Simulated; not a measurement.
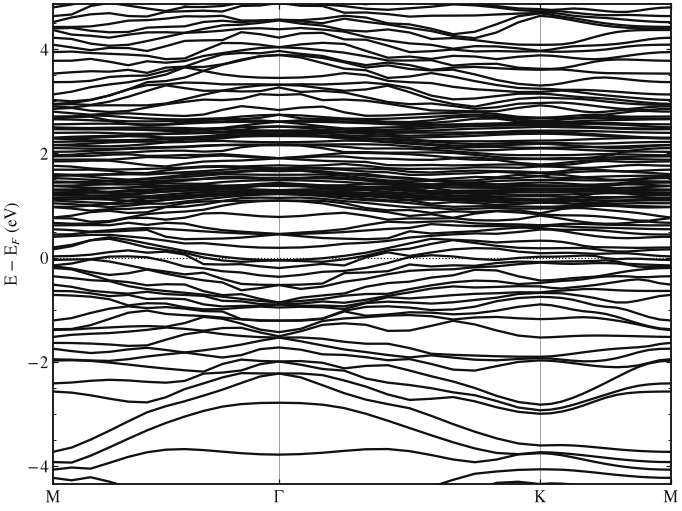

Band structure. Energies are counted from the Fermi level.

System: a (111) slab cut from ThMg2 (Fd-3m), ended by Th above and Mg below, 18 atoms in the cell; a = 5.98 Å, b = 5.98 Å, c = 29.04 Å, α = 90.00°, β = 90.00°, γ = 120.00°.

DFT PBEsol, scalar-relativistic, plane waves, PAW, no spin polarisation, 6×6×1 k mesh, 420 eV cutoff, Gaussian smearing of 0.1 eV.

Question: Is there a gap at the Fermi level?

Answer: A metal: bands cross the Fermi level along this path.

Question: Are there flat bands near the Fermi level?

Answer: 20 bands within 1.5 eV of the Fermi level are narrower than 0.3 eV along the path; they lie between 0.4 and 1.6 eV and signal localised states.

Question: Which levels at Γ lie nearest to the Fermi level?

Answer: At Γ the nearest levels lie 0.05 eV below and 0.19 eV above the Fermi level.

Spin-orbit coupling is left out, which matters for Th.

Run time: the PBEsol single point behind this (18 atoms in its input) took 11 min (wall time) on 4 threads of Arm Neoverse N1, with a peak memory of 5.2 GiB. The host was shared, and the program was a development build.
